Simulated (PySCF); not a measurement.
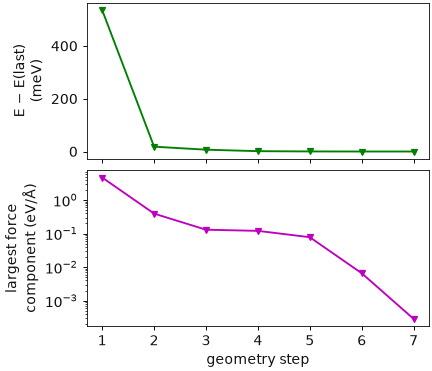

History of a geometry optimisation. The start has point group C2v, which is kept. A held symmetry can leave a saddle point.

- system: Se3 molecule (charge +1), multiplicity 2
- method: UKS-based PBE, Se def2-SVP; non-relativistic Hamiltonian; density fitting (PySCF)

Q: How did the optimisation end?

A: The optimisation met its thresholds at geometry 7, counting the start as the first. The energy fell by about 540 meV from the first step to the last. The largest force component goes from about 4.7 eV/Å at the start to 2.9 × 10⁻⁴ eV/Å at the end.

Q: By which step was nine tenths of the energy gained?

A: By step 2 of 7.

The PySCF run behind this (3 atoms in its input) took 25 s of wall time on 4 threads (processor not recorded).
